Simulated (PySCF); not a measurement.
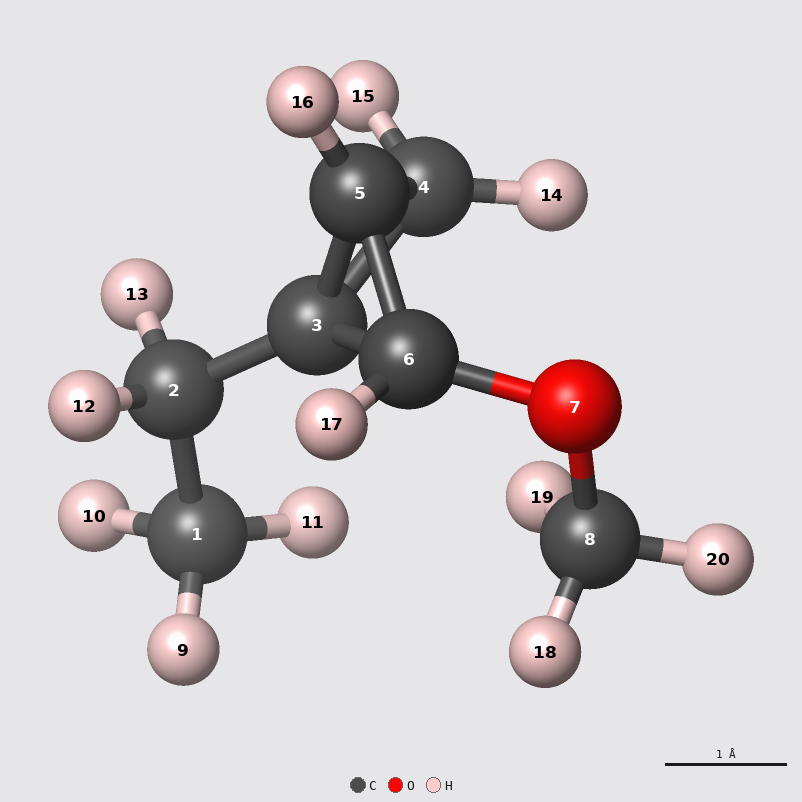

Atoms carry their numbers in the input. Geometry: a frame of a GFN2-xTB molecular-dynamics simulation, not a minimum.

Give the bond lengths. Leave out bonds to hydrogen.

```json
{"bond": "C1–C2", "length (Å)": "1.541", "order": "single"}
{"bond": "C2–C3", "length (Å)": "1.452", "order": "single"}
{"bond": "C3–C4", "length (Å)": "1.519", "order": "single"}
{"bond": "C3–C5", "length (Å)": "1.496", "order": "single"}
{"bond": "C3–C6", "length (Å)": "1.537", "order": "single"}
{"bond": "C4–C5", "length (Å)": "1.503", "order": "single"}
{"bond": "C5–C6", "length (Å)": "1.480", "order": "single"}
{"bond": "C6–O7", "length (Å)": "1.437", "order": "single"}
{"bond": "O7–C8", "length (Å)": "1.461", "order": "single"}
```

Run time: the PBE0/pcSseg-1 NMR shielding run behind this (20 atoms in its input) took 50 s of wall time on one thread of Arm Neoverse N1, with a peak memory of 1 GiB. The host was shared with other jobs, which can slow a run.
